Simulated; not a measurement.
# 2H-NbTe₂ monolayer from above and from the side

2H-NbTe₂ monolayer; a = 3.625 Å in the plane. Cell and atoms were relaxed with PBE with D3(BJ) dispersion.

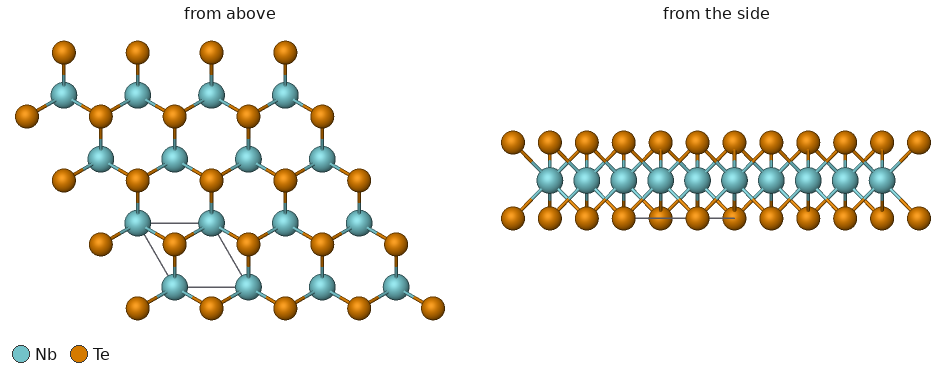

From bottom to top the planes hold Te, Nb, Te, and the layer measures 3.73 Å from the lowest to the highest nuclei. Around each Nb lie six Te, at the corners of a trigonal prism, 2.80 Å away. Seen from above, the lower neighbours of Nb hide right under the upper ones, as in any trigonal prism that stands upright.

Run time: 3.9 min on 2 threads of Intel Xeon Platinum 8375C at 2.90GHz (Ice Lake), shared host (cell relaxation, PBE-D3(BJ), spin-polarised, NbTe2, 3 atoms, k-mesh 12×12×1, cutoff 420 eV).
